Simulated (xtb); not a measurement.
Run report: PtF6, energy and gradient calculation

PtF6, multiplicity 3, SMILES [F][Pt]([F])([F])([F])([F])[F], computed with GFN0-xTB (xtb 6.7.1).

The geometry comes from this level: GFN2-xTB.

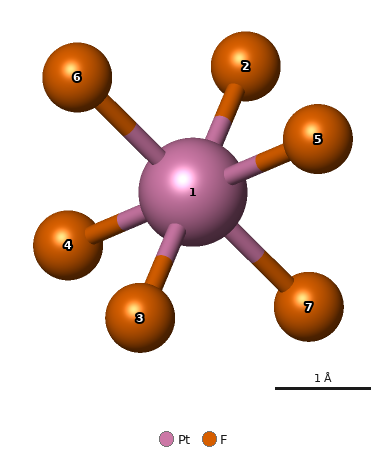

Figure 1. The structure (ball-and-stick view, seen at a tilt; atoms are numbered from 1 in the order of the input). Sticks mark near contacts. Bond lengths as drawn: F–Pt 1.88 Å.

Input (mol.coord):
```
$coord
      0.000850376756     -0.000018897261     -0.000264561657  pt
     -0.035734721017     -0.016913048815      3.545428565978  f
      0.035243392224      0.019294103732     -3.545768716680  f
      3.546978141400      0.010015548461      0.034279631901  f
     -3.545296285149     -0.012075349936     -0.034600885342  f
     -0.011111589613      3.546033278338      0.019313000994  f
      0.009070685398     -3.546316737256     -0.018368137931  f
$end
```

Hardware: 1 thread of Intel Xeon (Granite Rapids), 128 GiB of memory available, shared host.

Run as:
```bash
xtb mol.coord --grad -u 2 --gfn 0 | tee run.log
```

Log:
```
* xtb version 6.7.1
   ID    Z sym.   atoms
    1   78 pt     1
    2    9 f      2-7

           -------------------------------------------------
          |                Calculation Setup                |
           -------------------------------------------------

          program call               : xtb mol.coord --grad -u 2 --gfn 0
          coordinate file            : mol.coord
          omp threads                :                     1

           -------------------------------------------------
          |                 G F N 0 - x T B                 |
           -------------------------------------------------

      * Hamiltonian:
        H0-scaling (s, p, d)           2.000000    2.486800    2.270000
        zeta-weighting                 1.000000
      * Dispersion:
        s8                             2.850000
        a1                             0.800000
        a2                             4.600000
        s9                             0.000000
      * Repulsion:
        kExp                           1.500000
        rExp                           1.000000
      * Coulomb:
        alpha                          0.000000
        third order                    atomic
        anisotropic                    false
      * Polar bond correction:
        rad-shift                      0.053700
        strength                      -0.012900
        en-exp                         3.484700
        en-scale                       0.509700

          ...................................................
          :                      SETUP                      :
          :.................................................:
          :  # basis functions                  34          :
          :  # atomic orbitals                  33          :
          :  # shells                           15          :
          :  # electrons                        52          :
          :  electronic temp.          300.0000000     K    :
          :  accuracy                    1.0000000          :
          :  -> integral cutoff          0.2500000E+02      :
          :  -> integral neglect         0.1000000E-07      :
          ...................................................
  Checking positiv definite overlap ...  done.

         #    Occupation            Energy/Eh            Energy/eV
      -------------------------------------------------------------
         1        2.0000           -0.8366141             -22.7654
       ...           ...                  ...                  ...
        21        2.0000           -0.4412277             -12.0064
        22        2.0000           -0.4410692             -12.0021
        23        2.0000           -0.4410683             -12.0021
        24        2.0000           -0.4410640             -12.0020
        25        1.3373           -0.3645020              -9.9186
        26        1.3325           -0.3644813              -9.9180
        27        1.3302           -0.3644717              -9.9178 (HOMO)
        28                         -0.1520850              -4.1384 (LUMO)
        29                         -0.1519143              -4.1338
        30                          0.4631252              12.6023
        31                          0.6934881              18.8708
        32                          0.6943331              18.8938
        33                          0.6944472              18.8969
      -------------------------------------------------------------
                  HL-Gap            0.2123867 Eh            5.7793 eV
             Fermi-level            0.0000000 Eh            0.0000 eV

 EHT (total)                   0 d,  0 h,  0 min,  0.001 sec
 EHT setup                      ...        0 min,  0.000 sec (  3.487%)
 Coordination number            ...        0 min,  0.000 sec (  1.152%)
 EEQ model density              ...        0 min,  0.000 sec (  1.449%)
 D4 Dispersion                  ...        0 min,  0.000 sec (  4.591%)
 Integral evaluation            ...        0 min,  0.000 sec ( 27.129%)
 Cholesky factorization         ...        0 min,  0.000 sec (  1.736%)
 Zeroth order Hamiltonian       ...        0 min,  0.000 sec ( 13.388%)
 Gradient calculation           ...        0 min,  0.001 sec ( 42.835%)

         :::::::::::::::::::::::::::::::::::::::::::::::::::::
         ::                     SUMMARY                     ::
         :::::::::::::::::::::::::::::::::::::::::::::::::::::
         :: total energy             -27.615543223957 Eh    ::
         :: gradient norm              0.029369209078 Eh/a0 ::
         :: HOMO-LUMO gap              5.779337472896 eV    ::
         ::.................................................::
         :: H0 energy                -27.437513608511 Eh    ::
         :: repulsion energy           0.013406251821 Eh    ::
         :: electrostat energy        -0.189652669159 Eh    ::
         :: -> Gsolv                   0.000000000000 Eh    ::
         ::    -> Gsasa                0.000000000000 Eh    ::
         ::    -> Gshift               0.000000000000 Eh    ::
         :: dispersion energy         -0.001783198108 Eh    ::
         :: short-range corr.          0.000000000000 Eh    ::
         :: add. restraining           0.000000000000 Eh    ::
         :: total charge               0.000000000000 e     ::
         :::::::::::::::::::::::::::::::::::::::::::::::::::::

           -------------------------------------------------
          |                Property Printout                |
           -------------------------------------------------

    * Orbital Energies and Occupations

         #    Occupation            Energy/Eh            Energy/eV
      -------------------------------------------------------------
         1        2.0000           -0.8366141             -22.7654
       ...           ...                  ...                  ...
        15        2.0000           -0.4482417             -12.1973
        16        2.0000           -0.4423724             -12.0376
        17        2.0000           -0.4423687             -12.0375
        18        2.0000           -0.4423681             -12.0374
        19        2.0000           -0.4412290             -12.0065
        20        2.0000           -0.4412279             -12.0064
        21        2.0000           -0.4412277             -12.0064
        22        2.0000           -0.4410692             -12.0021
        23        2.0000           -0.4410683             -12.0021
        24        2.0000           -0.4410640             -12.0020
        25        1.3373           -0.3645020              -9.9186
        26        1.3325           -0.3644813              -9.9180
        27        1.3302           -0.3644717              -9.9178 (HOMO)
        28                         -0.1520850              -4.1384 (LUMO)
        29                         -0.1519143              -4.1338
        30                          0.4631252              12.6023
        31                          0.6934881              18.8708
        32                          0.6943331              18.8938
        33                          0.6944472              18.8969
      -------------------------------------------------------------
                  HL-Gap            0.2123867 Eh            5.7793 eV
             Fermi-level            0.0000000 Eh            0.0000 eV

     #   Z          covCN         q      C6AA      α(0)
     1  78 pt       4.433     0.774   263.349    29.342
     2   9 f        0.739    -0.129    10.583     3.748
     3   9 f        0.739    -0.129    10.583     3.748
     4   9 f        0.739    -0.129    10.583     3.748
     5   9 f        0.739    -0.129    10.583     3.748
     6   9 f        0.739    -0.129    10.583     3.748
     7   9 f        0.739    -0.129    10.583     3.748

 Mol. C6AA /au·bohr⁶  :       1240.052347
 Mol. C8AA /au·bohr⁸  :      59033.484278
 Mol. α(0) /au        :         51.828904

Wiberg/Mayer (AO) data.
largest (>0.10) Wiberg bond orders for each atom

 ---------------------------------------------------------------------------
     #   Z sym  total        # sym  WBO       # sym  WBO       # sym  WBO
 ---------------------------------------------------------------------------
     1  78 pt   4.538 --     3 f    0.757     2 f    0.757     6 f    0.756
                             4 f    0.756     7 f    0.756     5 f    0.756
     2   9 f    0.845 --     1 pt   0.757
     3   9 f    0.845 --     1 pt   0.757
     4   9 f    0.843 --     1 pt   0.756
     5   9 f    0.843 --     1 pt   0.756
     6   9 f    0.844 --     1 pt   0.756
     7   9 f    0.843 --     1 pt   0.756
 ---------------------------------------------------------------------------

Topologies differ in total number of bonds
Writing topology from bond orders to xtbtopo.mol

 dipole moment from electron density (au)
     X       Y       Z
   0.0036   0.0003  -0.0015  total (Debye):    0.010

           -------------------------------------------------
          | TOTAL ENERGY              -27.615543223957 Eh   |
          | GRADIENT NORM               0.029369209078 Eh/α |
          | HOMO-LUMO GAP               5.779337472896 eV   |
           -------------------------------------------------

------------------------------------------------------------------------
------------------------------------------------------------------------
 total:
 *  cpu-time:     0 d,  0 h,  0 min,  0.007 sec
 * ratio c/w:     1.000 speedup
 SCF:
 *  cpu-time:     0 d,  0 h,  0 min,  0.001 sec
 * ratio c/w:     0.999 speedup
```

Standard error:
```
normal termination of xtb
```

Key numbers:

| quantity | value |
| --- | --- |
| outcome | converged |
| electrons treated | 52 |
| total energy | −27.615543 hartree |
| dispersion energy | −0.001783 hartree |
| basis functions | 34 |
| largest force | 0.619 eV/Å |
| dipole moment | 0.01 D |
| peak memory | 0.068 GiB |
